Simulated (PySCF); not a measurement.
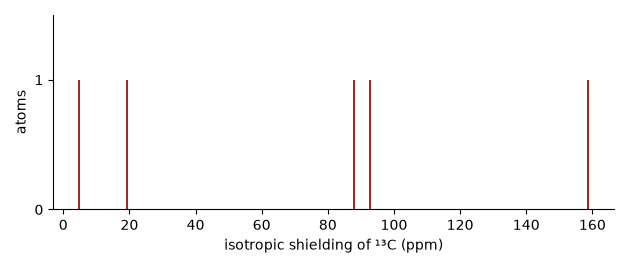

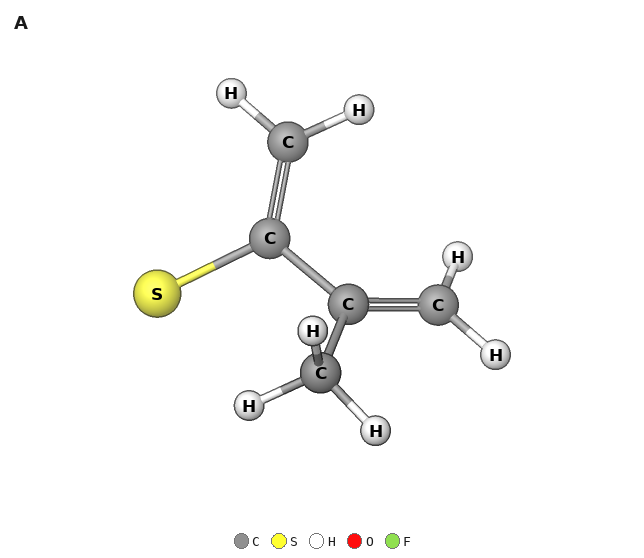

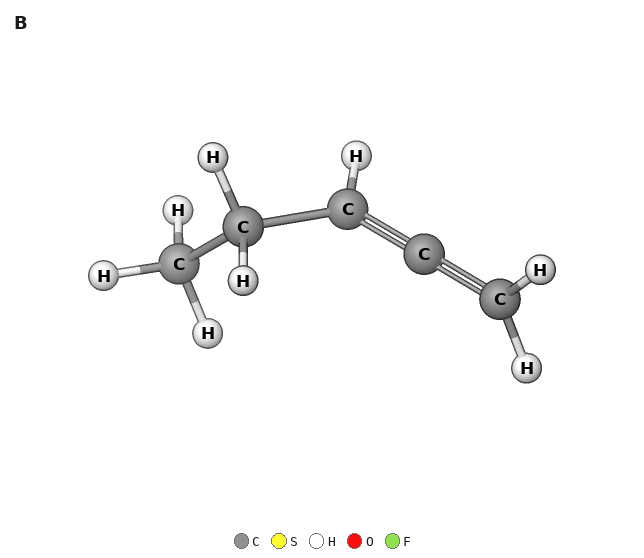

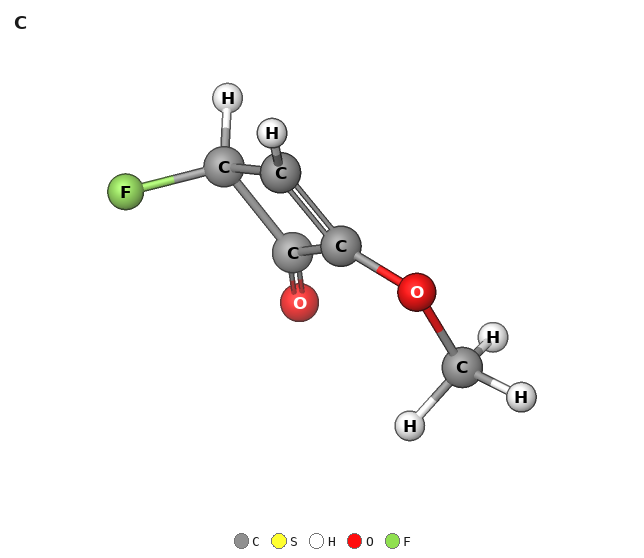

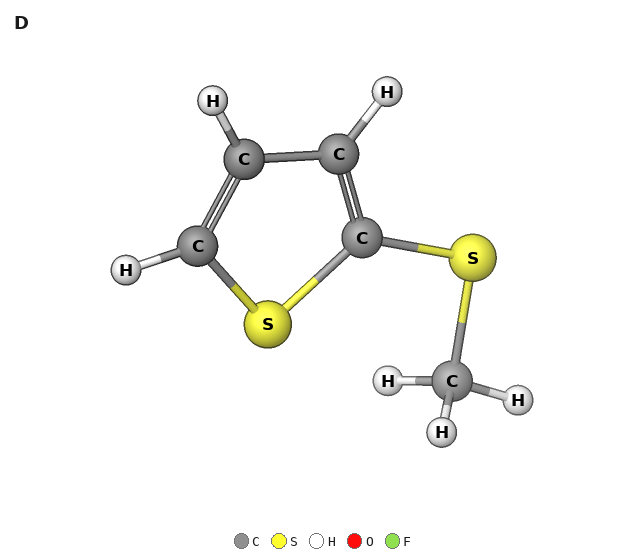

The sticks are computed shieldings of one of the molecules, for one fixed geometry (GFN2-xTB) with near-equal lines merged to their mean. Low shielding means a high chemical shift. Method: GIAO PBE0/pcSseg-1 NMR shielding, non-relativistic, gas phase (PySCF 2.14.0).

Which molecule gives this pattern?

A, `C=C(C)C(=C)[S-]`. Its 5 C atoms give lines at 4.7, 19.3, 87.8, 92.9, 158.8 ppm.

Time and hardware: 4 timed runs behind this (PBE0/pcSseg-1 NMR shielding; inputs of 13 atoms) needed 7.6 to 22 s of wall time each, on one thread (processor not recorded).
